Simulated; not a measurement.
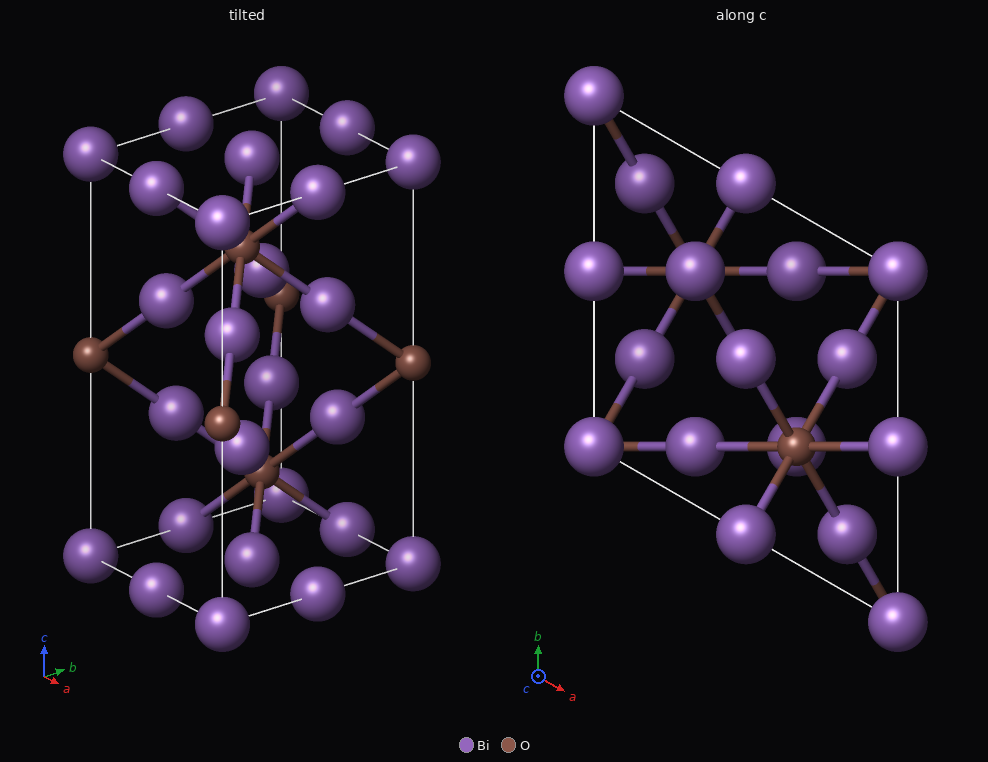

The crystal in a ball-and-stick representation, seen slightly off an axis and along the c axis. The conventional unit cell is drawn as a box. Cell: a = 7.10 Å, b = 7.10 Å, c = 9.04 Å, α = 90.00°, β = 90.00°, γ = 120.00°.

The model was built from a random cell made by a generator, so it need not be a real form of the compound. Earlier steps of the study, as a rule a relaxation of our own, may have changed the cell and positions, so they can lie some per cent off the listed ones. It went into a calculation with the program.

Caption:

Answer. Chemical formula Bi4O. It is rhombohedral (trigonal R), space group R-3m (No. 166). It has 15 atoms to the cell (12 Bi, 3 O). About every O there are six Bi in an octahedral arrangement at about 2.5 Å. Bi takes two kinds of site: 9e with two O in a linear arrangement at about 2.5 Å; 3a with no bonds drawn. The bonds build a three-dimensional framework; some Bi atoms get no bond from the drawing's distance rule.

Computational set-up: DFT PBE, scalar-relativistic, plane waves, PAW, a cutoff energy of 420 eV, k-points about 0.21 Å⁻¹ apart, Gaussian smearing of 0.1 eV, no spin polarisation.

What is the band gap, if any?

Answer. A metal: bands cross the Fermi level.

Give the Bader charge of each element.

Answer. Bi +0.08 to +0.37 e; O -1.19 e.

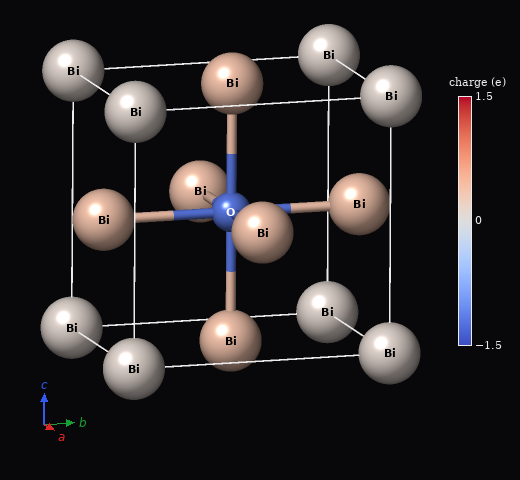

The atoms coloured by those charges. The run's cell of 5 atoms is drawn, so axes and origin can differ from the first picture.

Has the structure come to rest?

Answer. Yes. All forces vanish to within 0.01 eV/Å. The pressure is 0.0 GPa, close to zero.

Cost: the PBE single point behind this (5 atoms in its input) took 2.8 min of wall time on one thread of Intel Xeon at 2.5 GHz (Skylake/Cascade Lake), with a peak memory of 0.6 GiB. The command was `dft run input.yaml --threads 1 --pin off --max-ram 2560MiB --backend cpu --events-out ev --progress --plain --runs-dir out`. The host was shared, so the time is rough. The program was a development build.
